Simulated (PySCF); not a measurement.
**One shape, several levels: CBrClF2 (SMILES FC(F)(Cl)Br)**

We compute a comparison of 5 runs (r2SCAN/STO-3G, wB97X/3-21G, B3LYP/6-31G*, CCSD(T)/pcseg-1) of CBrClF2. 

The results are computed with PySCF 2.14.0.

## Step 1: Starting point

CBrClF2: 5 atoms, total charge 0, spin state singlet. As SMILES, `FC(F)(Cl)Br`. Geometry: relaxed at PBE0-D4/def2-TZVP.

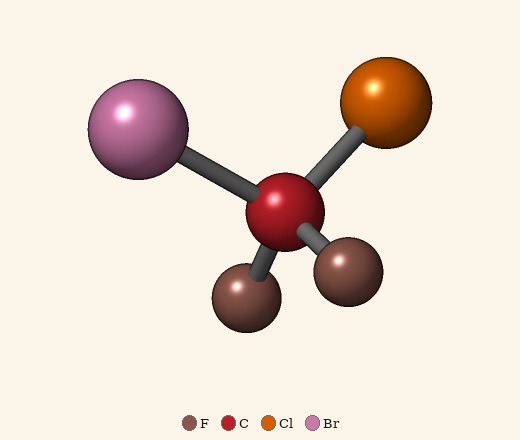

Viewed from a chosen angle; fluorine brown, carbon red, chlorine orange, bromine pink.

## Step 2: Energy and forces at r2SCAN/STO-3G (run 1)

The input, calc.py:

```python
import pyscf.grad
from pyscf import gto, dft

system = gto.M(
    atom='''
F     -1.109500     0.024800     0.813100
C     -0.019800    -0.087100     0.067100
F      0.823600    -0.897500     0.690400
Cl    -0.444800    -0.770600    -1.492300
Br     0.800400     1.656800    -0.119700
''',
    max_memory=1860,
    verbose=4,
    basis='sto-3g',
    spin=0,
)

mf = dft.RKS(system)
mf.xc = 'r2scan'
mf.grids.level = 5
mf.conv_tol = 1e-10
mf.kernel()
if not mf.converged:
    mf = mf.newton().run(mf.mo_coeff, mf.mo_occ)

e_final = mf.e_tot
print('E = %.10f Eh' % e_final)
grad = mf.Gradients().kernel()
mf.analyze()
```

Launch:

```sh
OMP_NUM_THREADS=1 python calc.py
```

What it wrote:

```text
PySCF version 2.14.0

[... 74 lines left out ...]
converged SCF energy = -3235.63183967161
[... 19 lines left out ...]
DFT Exchange-Correlation Energy =     -146.642931806010210
[... 7 lines left out ...]
MO #6   energy= -55.3308041630527  occ= 2
[... 5 lines left out ...]
MO #12  energy= -6.94101861400692  occ= 2
[... 5 lines left out ...]
MO #18  energy= -1.54318689741549  occ= 2
[... 5 lines left out ...]
MO #24  energy= -1.13690979696837  occ= 2
[... 5 lines left out ...]
MO #30  energy= -0.415681489969564 occ= 2
[... 5 lines left out ...]
MO #36  energy= -0.223216563513222 occ= 2
[... 5 lines left out ...]
MO #42  energy= 0.29127890617348   occ= 0
[... 50 lines left out ...]
Dipole moment(X, Y, Z, Debye):  0.00156, -0.17675,  1.35663
```

Run time: 16 s. Hardware: 1 thread of Intel Xeon Platinum 8259CL at 2.50GHz (Skylake/Cascade Lake), shared host; peak memory 0.46 GiB.

## Step 3: Energy and forces at wB97X/3-21G (run 2)

The input, run.py:

```python
import pyscf.grad
from pyscf import gto, dft

mol = gto.Mole()
mol.atom = '''
F       -1.109500       0.024800       0.813100
C       -0.019800      -0.087100       0.067100
F        0.823600      -0.897500       0.690400
Cl      -0.444800      -0.770600      -1.492300
Br       0.800400       1.656800      -0.119700
'''
mol.verbose = 4
mol.max_memory = 1860
mol.basis = '3-21g'
mol.spin = 0
mol.build()

calc0 = dft.RKS(mol)
calc0.xc = 'wb97x'
calc0.conv_tol = 1e-10
calc0.grids.level = 5
calc0.kernel()
if not calc0.converged:
    calc0 = calc0.newton().run(calc0.mo_coeff, calc0.mo_occ)

e_tot = calc0.e_tot
print('Final energy', e_tot)
grad = calc0.Gradients().kernel()
calc0.analyze()
```

Launch:

```sh
OMP_NUM_THREADS=1 python run.py
```

What it wrote:

```text
PySCF version 2.14.0

[... 93 lines left out ...]
Two-electron Coulomb Energy =         1860.071932223138447
[... 10 lines left out ...]
MO #8   energy= -24.6880615234564  occ= 2
[... 8 lines left out ...]
MO #17  energy= -6.52487256034112  occ= 2
[... 8 lines left out ...]
MO #26  energy= -0.956682410078199 occ= 2
[... 8 lines left out ...]
MO #35  energy= -0.461973525375266 occ= 2
[... 8 lines left out ...]
MO #44  energy= 0.628760021777301  occ= 0
[... 8 lines left out ...]
MO #53  energy= 0.957241501623735  occ= 0
[... 8 lines left out ...]
MO #62  energy= 3.91737155841247   occ= 0
[... 70 lines left out ...]
Dipole moment(X, Y, Z, Debye):  0.22688,  0.47934, -0.02517
```

It took 20 s on 1 thread of Intel Xeon Platinum 8259CL at 2.50GHz (Skylake/Cascade Lake), shared host; peak memory 0.62 GiB.

Runs 3 to 4 aren't shown in full; the table further down has their settings and results.

## Step 4: A single-point energy at CCSD(T)/pcseg-1 (run 5)

The input, input.py:

```python
from pyscf import gto, cc

mol = gto.Mole()
mol.atom = [
    ('F', (-1.109500, 0.024800, 0.813100)),
    ('C', (-0.019800, -0.087100, 0.067100)),
    ('F', (0.823600, -0.897500, 0.690400)),
    ('Cl', (-0.444800, -0.770600, -1.492300)),
    ('Br', (0.800400, 1.656800, -0.119700)),
]
mol.max_memory = 1860
mol.spin = 0
mol.verbose = 4
mol.basis = 'pcseg-1'
mol.build()

hf = mol.RHF()
hf.conv_tol = 1e-10
hf.kernel()
if not hf.converged:
    hf = hf.newton().run(hf.mo_coeff, hf.mo_occ)

mycc = cc.CCSD(hf, frozen=17)
mycc.kernel()
e_t = mycc.ccsd_t()
e_final = mycc.e_tot + e_t
print('E(%s) = %.9f' % ('CCSD(T)', e_final))
hf.analyze()
```

Launch:

```sh
OMP_NUM_THREADS=1 python input.py
```

What it wrote:

```text
PySCF version 2.14.0

[... 102 lines left out ...]
MO #3   energy= -65.1529419771143  occ= 2
[... 11 lines left out ...]
MO #15  energy= -7.50711571387638  occ= 2
[... 11 lines left out ...]
MO #27  energy= -0.947232627579714 occ= 2
[... 11 lines left out ...]
MO #39  energy= 0.0945404826551277 occ= 0
[... 11 lines left out ...]
MO #51  energy= 0.644082867008353  occ= 0
[... 11 lines left out ...]
MO #63  energy= 1.1553609290363    occ= 0
[... 11 lines left out ...]
MO #75  energy= 2.30608032455977   occ= 0
[... 11 lines left out ...]
MO #87  energy= 3.64418651512136   occ= 0
[... 95 lines left out ...]
Dipole moment(X, Y, Z, Debye):  0.17836,  0.45289, -0.59116
```

Run time: 29 s. Hardware: 1 thread of Intel Xeon Platinum 8259CL at 2.50GHz (Skylake/Cascade Lake), shared host; peak memory 0.43 GiB.

## Step 5: Overview of the runs

| run | level | Cartesian functions | task | energy (Eh) | dipole moment (D) of the reference | HOMO energy (eV) | LUMO energy (eV) | wall time |
| --- | --- | --- | --- | --- | --- | --- | --- | --- |
| 1 | r2SCAN/STO-3G | no | gradient | -3235.631840 | 1.37 | -4.88 | 1.72 | 16 s |
| 2 | wB97X/3-21G | no | gradient | -3256.185801 | 0.53 | -11.15 | 1.09 | 20 s |
| 3 | B3LYP/6-31G* (spherical functions) | no | gradient | -3271.828052 | 0.17 | -8.46 | -1.51 | 39 s |
| 4 | B3LYP/6-31G* (Cartesian functions) | yes | gradient | -3271.842701 | 0.17 | -8.46 | -1.51 | 40 s |
| 5 | CCSD(T)/pcseg-1 | no | energy | -3268.983351 | 0.77 | -12.21 | 2.57 | 29 s |

## Step 6: Results

| quantity | value |
| --- | --- |
| run 5: total energy | -3268.98335 Eh |
| run 5: dipole moment (Hartree–Fock density) | 0.77 D |
| run 5: HOMO energy (Hartree–Fock orbitals) | -12.21 eV |
| run 5: LUMO energy (Hartree–Fock orbitals) | 2.57 eV |
| run 5: HOMO–LUMO gap (Hartree–Fock orbitals) | 14.78 eV |
| run 5: correlation energy (17 core orbitals frozen) | -792.6 mEh |
| run 5: (T) correction | -19.25 mEh |
| run 5: T1 diagnostic | 0.010 |

What this shows: Over runs 1, 2, 3, 4 the dipole moment (its size) runs from 0.17 D (B3LYP/6-31G*) to 1.37 D (r2SCAN/STO-3G). The two ends differ in method and basis. The two dipoles point in opposite directions. Over runs 1, 2, 3, 4 the HOMO–LUMO gap runs from 6.60 eV (r2SCAN/STO-3G) to 12.23 eV (wB97X/3-21G). Totals of different functionals can't be ranked against each other. In run 1 the basis is minimal, so the values are rough. All runs together took 2.4 min, the longest 40 s.
